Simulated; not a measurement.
## Geometry relaxation, with input and output: C₂H₃F₂Si

System: C₂H₃F₂Si, multiplicity 2, SMILES [CH]=C[SiH](F)F.
Method: HF/STO-3G, UHF.

The geometry comes from this level: PBE0-D4/def2-TZVP. Figures and captions count atoms from 1; the log counts them from 0 in places.

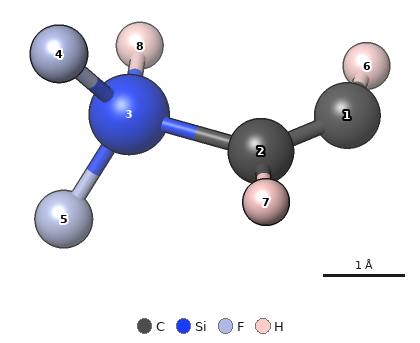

Figure 1. The structure as given in the input (ball-and-stick view, seen at a tilt; atoms are numbered from 1 in the order of the input).

## Input
```yaml
crystal:
  periodic: [false, false, false]
  atoms:
    - {symbol: C, position_ang: [0.855200, 0.475100, 1.494400]}
    - {symbol: C, position_ang: [0.948700, 0.119800, 0.241900]}
    - {symbol: Si, position_ang: [-0.602400, -0.240700, -0.691900]}
    - {symbol: F, position_ang: [-0.572000, -1.723000, -1.260300]}
    - {symbol: F, position_ang: [-0.719900, 0.713400, -1.955600]}
    - {symbol: H, position_ang: [0.063700, 0.635800, 2.215100]}
    - {symbol: H, position_ang: [1.921500, 0.036900, -0.245900]}
    - {symbol: H, position_ang: [-1.802600, -0.074200, 0.146400]}
basis:
  gaussian:
    orbitals: STO-3G
relax:
  f_tol: 0.002
output: {orbitals: {seedname: orbitals}}
hamiltonian:
  xc: hf
magnetization:
  spin_polarized: true
  initial_magnetization: 1
```

Launched with:
```bash
dft run molecule.yaml --threads 1 --pin off --max-ram 3480MiB --events-out events.jsonl --progress --plain --runs-dir runs
```

## The program's output
```
The last accepted step is kept in runs//last_step.txt (removed where the run ends without a failure and the disk answers)
Functional definition: HF
  name "HF"
  exchange = exact_x
  correlation = 0
460 factors; integrals over basis functions are off by at most 1.6e-5 eV
mean field evaluation 1: about -15185.0995 eV, gradient 1.8e1 eV
mean field evaluation 2: about -15185.1681 eV, gradient 1.8e1 eV
mean field evaluation 4: about -15188.4650 eV, gradient 2.6e0 eV
mean field evaluation 8: about -15188.6730 eV, gradient 1.2e0 eV
mean field evaluation 16: about -15188.8881 eV, gradient 1.7e-4 eV
mean field -15188.88805400 eV, -558.1813405866 hartree, gradient 2.5e-5 eV, S^2 1.099142; 0 other end points of the search recorded, 0 dependent functions left out
the calculation of the forces begins
reference -15188.88805400 eV, -558.1813405866 hartree; 24, 23 occupied and 8, 9 virtual orbitals, 460 factors
relax step   1: F+E_penalty+E_count = -15188.88805400 eV  Δ(F+E_penalty+E_count) = +0.000e0 eV  max|allowed force component| = 2.708e0 eV/Å  Δτ_max = 0.0000 Å  (45 SCF iters, accepted)
these checks for a lower state are left out or cut short: starts, cluster_reference, orbital_swaps, neighbouring_geometries, increment
460 factors; integrals over basis functions are off by at most 1.6e-5 eV
mean field -15189.03482520 eV, -558.1867343284 hartree, gradient 1.9e-5 eV, S^2 1.176724; 0 other end points of the search recorded, 0 dependent functions left out
the calculation of the forces begins
reference -15189.03482520 eV, -558.1867343284 hartree; 24, 23 occupied and 8, 9 virtual orbitals, 460 factors
relax step   2: F+E_penalty+E_count = -15189.03482520 eV  Δ(F+E_penalty+E_count) = -1.468e-1 eV  max|allowed force component| = 8.733e-1 eV/Å  Δτ_max = 0.0620 Å  (37 SCF iters, accepted)
these checks for a lower state are left out or cut short: starts, cluster_reference, orbital_swaps, neighbouring_geometries, increment
460 factors; integrals over basis functions are off by at most 1.6e-5 eV
mean field evaluation 32: about -15189.0601 eV, gradient 1.7e-5 eV
mean field -15189.06012104 eV, -558.1876639336 hartree, gradient 1.7e-5 eV, S^2 1.215091; 0 other end points of the search recorded, 0 dependent functions left out
the calculation of the forces begins
reference -15189.06012104 eV, -558.1876639336 hartree; 24, 23 occupied and 8, 9 virtual orbitals, 460 factors
relax step   3: F+E_penalty+E_count = -15189.06012104 eV  Δ(F+E_penalty+E_count) = -2.530e-2 eV  max|allowed force component| = 2.294e-1 eV/Å  Δτ_max = 0.0401 Å  (29 SCF iters, accepted)
these checks for a lower state are left out or cut short: starts, cluster_reference, orbital_swaps, neighbouring_geometries, increment
460 factors; integrals over basis functions are off by at most 1.6e-5 eV
mean field -15189.06070333 eV, -558.1876853323 hartree, gradient 1.6e-5 eV, S^2 1.214368; 0 other end points of the search recorded, 0 dependent functions left out
the calculation of the forces begins
reference -15189.06070333 eV, -558.1876853323 hartree; 24, 23 occupied and 8, 9 virtual orbitals, 460 factors
relax step   4: F+E_penalty+E_count = -15189.06070333 eV  Δ(F+E_penalty+E_count) = -5.823e-4 eV  max|allowed force component| = 1.448e-1 eV/Å  Δτ_max = 0.0095 Å  (30 SCF iters, accepted)
these checks for a lower state are left out or cut short: starts, cluster_reference, orbital_swaps, neighbouring_geometries, increment
460 factors; integrals over basis functions are off by at most 1.6e-5 eV
mean field -15189.06208123 eV, -558.1877359692 hartree, gradient 1.6e-5 eV, S^2 1.217679; 0 other end points of the search recorded, 0 dependent functions left out
the calculation of the forces begins
reference -15189.06208123 eV, -558.1877359692 hartree; 24, 23 occupied and 8, 9 virtual orbitals, 460 factors
relax step   5: F+E_penalty+E_count = -15189.06208123 eV  Δ(F+E_penalty+E_count) = -1.378e-3 eV  max|allowed force component| = 1.427e-2 eV/Å  Δτ_max = 0.0069 Å  (30 SCF iters, accepted)
these checks for a lower state are left out or cut short: starts, cluster_reference, orbital_swaps, neighbouring_geometries, increment
460 factors; integrals over basis functions are off by at most 1.6e-5 eV
mean field -15189.06210405 eV, -558.1877368078 hartree, gradient 1.6e-5 eV, S^2 1.217419; 0 other end points of the search recorded, 0 dependent functions left out
the calculation of the forces begins
reference -15189.06210405 eV, -558.1877368078 hartree; 24, 23 occupied and 8, 9 virtual orbitals, 460 factors
relax step   6: F+E_penalty+E_count = -15189.06210405 eV  Δ(F+E_penalty+E_count) = -2.282e-5 eV  max|allowed force component| = 3.817e-3 eV/Å  Δτ_max = 0.0018 Å  (30 SCF iters, accepted)
these checks for a lower state are left out or cut short: starts, cluster_reference, orbital_swaps, neighbouring_geometries, increment
460 factors; integrals over basis functions are off by at most 1.6e-5 eV
mean field -15189.06210634 eV, -558.1877368919 hartree, gradient 1.6e-5 eV, S^2 1.217318; 0 other end points of the search recorded, 0 dependent functions left out
the calculation of the forces begins
reference -15189.06210634 eV, -558.1877368919 hartree; 24, 23 occupied and 8, 9 virtual orbitals, 460 factors
relax step   7: F+E_penalty+E_count = -15189.06210634 eV  Δ(F+E_penalty+E_count) = -2.289e-6 eV  max|allowed force component| = 1.162e-3 eV/Å  Δτ_max = 0.0008 Å  (31 SCF iters, accepted)
460 factors; integrals over basis functions are off by at most 1.6e-5 eV
mean field evaluation 64: about -15189.0619 eV, gradient 1.4e-1 eV
```

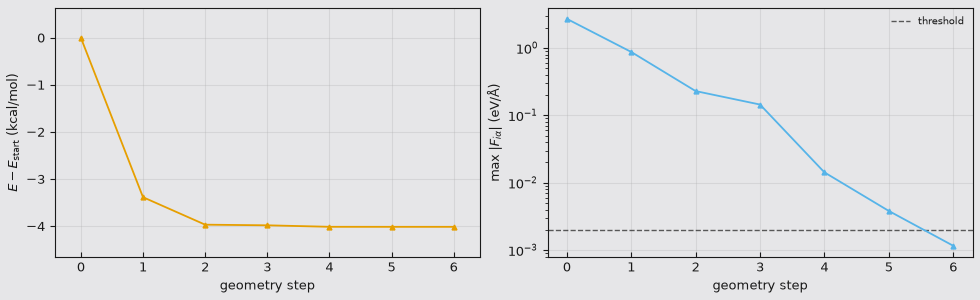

Figure 2. Progress of the relaxation, step by step (the first geometry is step 0 here and step 1 in the log).

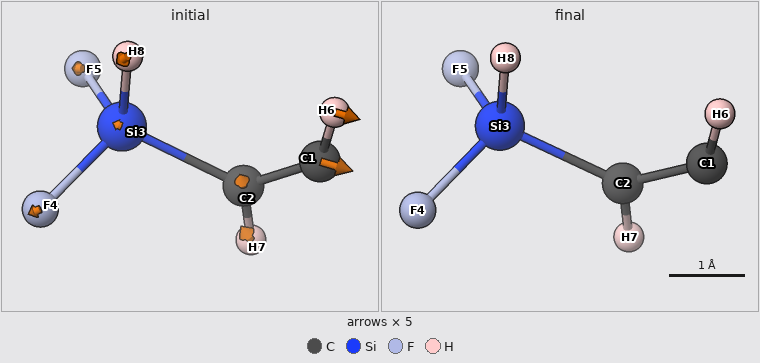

Figure 3. Before (left) and after (right) the relaxation, at one scale (ball-and-stick view, seen at a tilt). The orange arrows give the displacements, magnified 5 times. C1 moves most after the best rigid fit: 0.095 Å. By element the largest moves are C 0.095 Å, H 0.073 Å, F 0.041 Å, Si 0.029 Å. Among the contacts that change: C1–C2 1.305 → 1.356 Å, Si3–H8 1.473 → 1.423 Å, Si3–F4 1.588 → 1.608 Å, C2–H7 1.091 → 1.085 Å. Among the angles that change: C1–C2–Si3 118.6° → 124.6°, C2–C1–H6 137.0° → 131.1°, C1–C2–H7 120.9° → 117.1°. Over 6 geometry steps the energy falls by 4.01 kcal/mol. The largest force component goes from 2.7 to 0.0012 eV/Å. (Atoms are counted from 1 in the order of the input.)

```
mean field -15189.06210634 eV, -558.1877368919 hartree, gradient 1.6e-5 eV, S^2 1.217318; 1 other end points of the search recorded, 0 dependent functions left out
the calculation of the forces begins
reference -15189.06210634 eV, -558.1877368919 hartree; 24, 23 occupied and 8, 9 virtual orbitals, 460 factors
Total energy: -15189.06210634 eV, -558.1877368919 hartree
Atom 0 at     0.919033     0.497875     1.560965 Å, force     0.000725    -0.000343     0.001127 eV/Å
Atom 1 at     0.903577     0.122109     0.258331 Å, force    -0.000370    -0.000256    -0.000558 eV/Å
Atom 2 at    -0.624990    -0.247015    -0.709312 Å, force     0.000215     0.000196     0.001162 eV/Å
Atom 3 at    -0.572348    -1.744416    -1.294310 Å, force    -0.000161    -0.000192    -0.000825 eV/Å
Atom 4 at    -0.721258     0.712701    -1.996514 Å, force    -0.000124    -0.000327    -0.000772 eV/Å
Atom 5 at     0.111159     0.653094     2.267942 Å, force    -0.000433     0.000275    -0.000570 eV/Å
Atom 6 at     1.862375     0.035101    -0.241815 Å, force    -0.000294     0.000431     0.000132 eV/Å
Atom 7 at    -1.785347    -0.086349     0.098813 Å, force     0.000441     0.000215     0.000303 eV/Å
Dipole moment:    -0.027488     0.073009     0.261172 e Å
```

## Trajectory as extended XYZ (Å, eV, eV/Å), 7 frames, from step=1 to step=7
```
8
Properties=species:S:1:pos:R:3:forces:R:3 step=1 energy=-15188.88805
C     0.8552    0.4751    1.4944    0.8498   0.8300   2.7080
C     0.9487    0.1198    0.2419   -0.4739  -0.6589  -2.1915
Si   -0.6024   -0.2407   -0.6919   -0.9819   0.2786   1.1981
F    -0.5720   -1.7230   -1.2603   -0.0125  -0.8111  -0.3478
F    -0.7199    0.7134   -1.9556   -0.0915   0.5011  -0.7236
H     0.0637    0.6358    2.2151   -0.1932  -0.0787  -0.2337
H     1.9215    0.0369   -0.2459   -0.2945   0.0515   0.2392
H    -1.8026   -0.0742    0.1464    1.1976  -0.1125  -0.6488
8
Properties=species:S:1:pos:R:3:forces:R:3 step=2 energy=-15189.03483
C     0.8814    0.4900    1.5412    0.5611   0.2643   0.8022
C     0.9173    0.1220    0.2558   -0.4705  -0.2793  -0.8733
Si   -0.6118   -0.2488   -0.7181    0.0478   0.1840   0.6379
F    -0.5844   -1.7405   -1.2892    0.0386  -0.3853  -0.1968
F    -0.7332    0.7114   -1.9890    0.0015   0.2263  -0.3725
H     0.0932    0.6517    2.2644   -0.1914  -0.0415  -0.1043
H     1.8757    0.0352   -0.2423    0.1081   0.0445   0.1321
H    -1.7461   -0.0780    0.1213   -0.0952  -0.0131  -0.0254
8
Properties=species:S:1:pos:R:3:forces:R:3 step=3 energy=-15189.06012
C     0.9108    0.4969    1.5588    0.1842   0.0204   0.0338
C     0.9064    0.1217    0.2570   -0.2294  -0.0254  -0.0411
Si   -0.6248   -0.2481   -0.7129    0.1878   0.0355   0.0850
F    -0.5759   -1.7446   -1.2942    0.0077  -0.0779  -0.0474
F    -0.7251    0.7129   -1.9959    0.0004   0.0416  -0.0817
H     0.1128    0.6555    2.2743   -0.0782  -0.0137  -0.0317
H     1.8652    0.0353   -0.2405    0.0582   0.0039   0.0009
H    -1.7771   -0.0866    0.0975   -0.1307   0.0156   0.0822
8
Properties=species:S:1:pos:R:3:forces:R:3 step=4 energy=-15189.06070
C     0.9135    0.4966    1.5582    0.0968   0.0167   0.0359
C     0.8993    0.1213    0.2566    0.1448   0.0168   0.0298
Si   -0.6217   -0.2467   -0.7087   -0.1041  -0.0306  -0.0855
F    -0.5704   -1.7437   -1.2916    0.0041  -0.0381  -0.0290
F    -0.7195    0.7140   -1.9936    0.0008   0.0173  -0.0449
H     0.1122    0.6544    2.2709   -0.0459  -0.0049  -0.0062
H     1.8575    0.0335   -0.2457   -0.0075   0.0123   0.0442
H    -1.7788   -0.0863    0.0981   -0.0889   0.0105   0.0557
8
Properties=species:S:1:pos:R:3:forces:R:3 step=5 energy=-15189.06208
C     0.9196    0.4980    1.5613   -0.0075  -0.0025  -0.0055
C     0.9025    0.1220    0.2586    0.0143   0.0019   0.0025
Si   -0.6252   -0.2473   -0.7103   -0.0081   0.0020   0.0095
F    -0.5724   -1.7451   -1.2949    0.0011   0.0098  -0.0005
F    -0.7214    0.7131   -1.9972    0.0023  -0.0085   0.0047
H     0.1130    0.6539    2.2695   -0.0031   0.0002   0.0006
H     1.8616    0.0352   -0.2409   -0.0003  -0.0017  -0.0064
H    -1.7855   -0.0867    0.0980    0.0013  -0.0012  -0.0048
8
Properties=species:S:1:pos:R:3:forces:R:3 step=6 energy=-15189.06210
C     0.9191    0.4978    1.5610    0.0013   0.0005  -0.0001
C     0.9034    0.1220    0.2583    0.0000   0.0011   0.0038
Si   -0.6252   -0.2471   -0.7094    0.0022   0.0001  -0.0004
F    -0.5722   -1.7445   -1.2944   -0.0005   0.0008  -0.0014
F    -0.7212    0.7129   -1.9964   -0.0004  -0.0015  -0.0009
H     0.1117    0.6535    2.2683   -0.0014  -0.0008  -0.0013
H     1.8623    0.0351   -0.2417   -0.0019  -0.0006  -0.0014
H    -1.7858   -0.0866    0.0983    0.0007   0.0005   0.0017
8
Properties=species:S:1:pos:R:3:forces:R:3 step=7 energy=-15189.06211
C     0.9190    0.4979    1.5610    0.0007  -0.0003   0.0011
C     0.9036    0.1221    0.2583   -0.0004  -0.0003  -0.0006
Si   -0.6250   -0.2470   -0.7093    0.0002   0.0002   0.0012
F    -0.5723   -1.7444   -1.2943   -0.0002  -0.0002  -0.0008
F    -0.7213    0.7127   -1.9965   -0.0001  -0.0003  -0.0008
H     0.1112    0.6531    2.2679   -0.0004   0.0003  -0.0006
H     1.8624    0.0351   -0.2418   -0.0003   0.0004   0.0001
H    -1.7853   -0.0863    0.0988    0.0004   0.0002   0.0003
```

## Summary

```tsv
quantity	value
outcome	converged
total energy	−558.187737 hartree
basis functions	32
largest force	0.001 eV/Å
⟨S²⟩	1.217
SCF solution under orbital rotations	stable
HOMO (either spin)	−8.64 eV
LUMO (either spin)	7.86 eV
dipole moment	1.31 D
hardware	1 thread of Intel Xeon @ 2.50GHz (Skylake/Cascade Lake), 32 GiB of memory available, shared host
wall time	8.4 s
peak memory	0.13 GiB
```

⟨S²⟩ is 1.22 against 0.75 for a pure state: the solution is spin-contaminated.
